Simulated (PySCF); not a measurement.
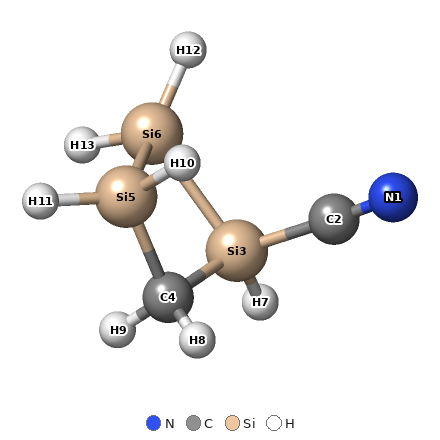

C₂H₇NSi₃, SMILES N#C[Si@H]1C[SiH2][SiH2]1. Vertical core-electron binding energies by ΔSCF (SCAN, def2-TZVP on the ionised atom, pcseg-1 elsewhere, spin-free X2C; PySCF 2.14.0, at a PBE0-D3(BJ)/def2-SVP geometry (no frequency check)), gas phase, against the vacuum level. One atom of each kind was ionised; within a panel, areas follow the number of like atoms and 2j + 1 (2p levels are split by first-order spin-orbit coupling, an approximation), each panel is scaled alone, Gaussians of 1.0 eV full width. Only the regions named are shown. Lines closer than the width merge in the curve. The order of lines from different atoms under 0.3 eV apart is within the error of the method.

### Predict the Si 2p, Si 1s and C 1s photoelectron lines.

```
   level  atoms  binding energy (eV)
Si 2p1/2    Si3                108.1
Si 2p1/2    Si5                107.5
Si 2p3/2    Si3                107.5
Si 2p1/2    Si6                107.3
Si 2p3/2    Si5                106.9
Si 2p3/2    Si6                106.7
   Si 1s    Si3               1850.8
   Si 1s    Si5               1850.2
   Si 1s    Si6               1850.0
    C 1s     C2                291.9
    C 1s     C4                290.6
```

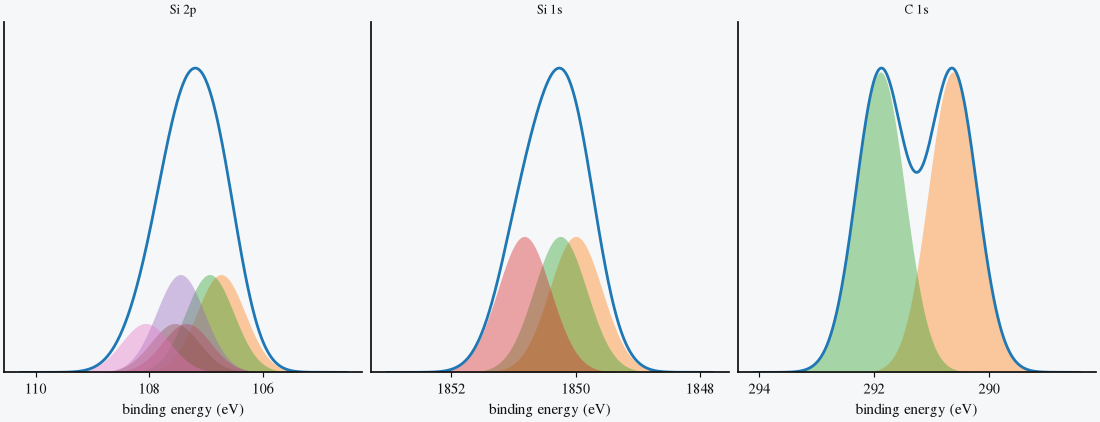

Note: one conformer of a flexible molecule.

The PySCF run behind this (13 atoms in its input) took 67 s on one thread of Arm Neoverse V1, with a peak memory of 0.53 GiB. The host was shared with other jobs, which can slow a run.
